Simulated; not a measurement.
Single-point calculation, with input and output: Sc3AlN4

The run: single-point calculation of Sc3AlN4 (Pm-3m, 8 atoms in the cell). Method and program: DFT, PBE, plane waves, PAW.

The structure was made by a generator, so it may or may not be a known phase. The run did not end well. Figures and captions count atoms from 1; the log counts them from 0 in places.

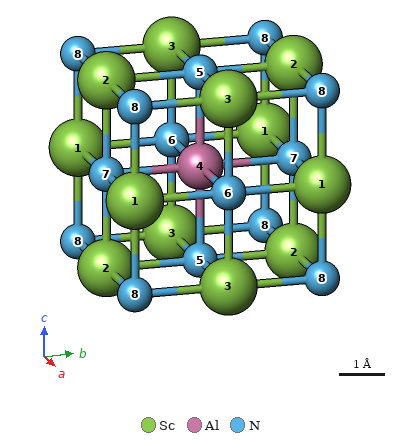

Fig. 1: The structure (ball-and-stick view of the cell of the calculation, seen slightly off an axis; atoms are numbered from 1 in the order of the input).

**Input file**
```yaml
crystal:
  lattice:
    - [4.4304216439, 0.0, 0.0]
    - [0.0, 4.4304216439, 0.0]
    - [0.0, 0.0, 4.4304216439]
  atoms:
    - { symbol: Sc, position: [0.0, 0.0, 0.5] }
    - { symbol: Sc, position: [0.5, 0.0, 0.0] }
    - { symbol: Sc, position: [0.0, 0.5, 0.0] }
    - { symbol: Al, position: [0.5, 0.5, 0.5] }
    - { symbol: "N", position: [0.5, 0.5, 0.0] }
    - { symbol: "N", position: [0.0, 0.5, 0.5] }
    - { symbol: "N", position: [0.5, 0.0, 0.5] }
    - { symbol: "N", position: [0.0, 0.0, 0.0] }
  symmetry: { detect: false }
basis:
  ecutwfc: 420
kpoints:
  mp_grid: { grid: [8, 8, 8] }
hamiltonian:
  xc: pbe
scf:
  occupations: { method: gaussian, width: 0.02 }
output:
  forces: true
  eigenvalues: true
  stress: true
```

Run on 1 thread of Intel Xeon @ 2.70GHz, 189 GiB of memory available, shared host.

Launch command:
```bash
dft run input.yaml --threads 1 --pin off --max-ram 2560MiB --backend cpu --events-out ev --progress --plain --runs-dir out
```

**What the program printed**
```
Engine: dft, x86_64-unknown-linux-gnu
Pseudopotentials: kind: paw
Pseudopotential: Sc, paw, valence charge 11, recommended cutoff 420 eV (normal), Sc.paw
Pseudopotential: Al, paw, valence charge 3, recommended cutoff 420 eV (normal), Al.paw
Pseudopotential: N, paw, valence charge 5, recommended cutoff 420 eV (normal), N.paw
Functional definition: PBE
  parameter kappa = 0.804
  parameter beta = 0.06672455060314922
  exchange = pbe_x(kappa = kappa, mu = beta*pi^2/3)
  correlation = pbe_c(beta = beta)
Crystal: 8 atoms, lattice volume = 86.963 Å³
Basis set: ecut = 420 eV, 1743 PW (Γ), exchange–correlation on 60×60×60 points (8 copies of the dense FFT grid, shifted against one another)
Bands: 36, of which v1, the nominal top of the filled ones, is band 28 counted from 1 (27 counted from 0)
Symmetry: 1 space group operations
k-points: 260 of 512 (time reversal used)
Non-local potential: Sc, projectors of the file, l = 0: 3, l = 1: 2, l = 2: 3, l = 3: 1
Non-local potential: Al, projectors of the file, l = 0: 2, l = 1: 2, l = 2: 1
Non-local potential: N, projectors of the file, l = 0: 2, l = 1: 2, l = 2: 1
PAW form: soft (Blöchl's): semilocal exchange-correlation on the pseudo side does not see the compensation charge
PAW one-centre angular grid: Sc, 590 points (default); XC on 64 Gauss nodes
PAW one-centre angular grid: Al, 110 points (default); XC on 64 Gauss nodes
PAW one-centre angular grid: N, 110 points (default); XC on 64 Gauss nodes
Initial density: superposition of atomic densities (neutral atoms: chi_scale 0, normalization atom), corrected by the library's trained network
Initial wavefunctions: pseudopotential atomic-orbital guess
Functional: x = pbe(κ = 0.804, μ = 0.2195149727645171), c = pbe(β = 0.06672455060314922)
SCF iter   1: F=—  HF=-8493.814289 eV  |F-HF|=—  |Δ(HF+E_count)|=         —  Δρ=2.14e-3  dr2=3.89e-3  ethr=1.77e-3  ⟨swp⟩=5.4  Hψ=37751  notcnv=0  defer=1
preconditioner: auto → Resta (q_TF=auto, 2.535 Å⁻¹)  ε∞=3.8  [insulator: Δε(μ)=0.441 eV  Ē_g=16.882 eV  σ=0.020 eV  W_gap=1.00  n_scr=26 (ndim 8)  ℏωp=28.2 eV  f_vac=0.000  D(μ)=0.00/eV (n_scr^D=0)  ε∞_Penn≈3.8]
SCF iter   2: F=—  HF=-8493.812743 eV  |F-HF|=—  |Δ(HF+E_count)|=   1.55e-3  Δρ=1.19e-3  dr2=7.87e-4  ethr=6.94e-6  ⟨swp⟩=2.0  Hψ=15435  notcnv=0  defer=400
SCF iter   3: F=—  HF=-8493.812714 eV  |F-HF|=—  |Δ(HF+E_count)|=   2.89e-5  Δρ=5.17e-4  dr2=2.19e-4  ethr=1.41e-6  ⟨swp⟩=2.2  Hψ=10814  notcnv=0  defer=183
automatic band count: iteration 3 solves 35 bands in place of 36: the levels show a gap, and the empty bands left out lie too high to hold charge; the band table lists the bands solved (type scf.n_extra_bands for more)
SCF iter   4: F=—  HF=-8493.812697 eV  |F-HF|=—  |Δ(HF+E_count)|=   1.78e-5  Δρ=8.57e-5  dr2=5.12e-6  ethr=3.91e-7  ⟨swp⟩=2.0  Hψ=12137  notcnv=0  defer=183
SCF iter   5: F=—  HF=-8493.811759 eV  |F-HF|=—  |Δ(HF+E_count)|=   9.37e-4  Δρ=7.21e-5  dr2=4.90e-6  ethr=9.15e-9  ⟨swp⟩=2.1  Hψ=15882  notcnv=0  defer=183
```

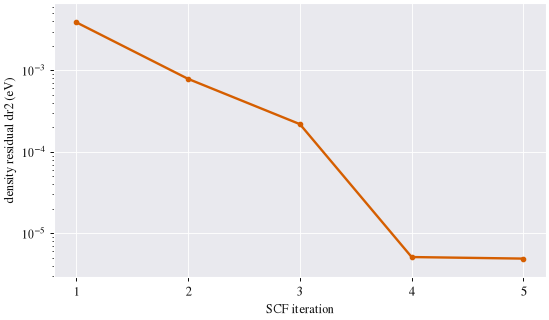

Fig. 2: Convergence of the self-consistent field: density residual dr2 against the SCF iteration. The run ended after 5 iterations.

**Outcome**

- outcome: stopped at the time limit
- space group (tolerance 0.01 Å): Pm-3m (221)
- wall time: 60 s
- peak memory: 0.79 GiB

Settings chosen away from the usual ones: crystal.symmetry set to {"detect": false}. The run was cut off by its time limit, so the output is incomplete.
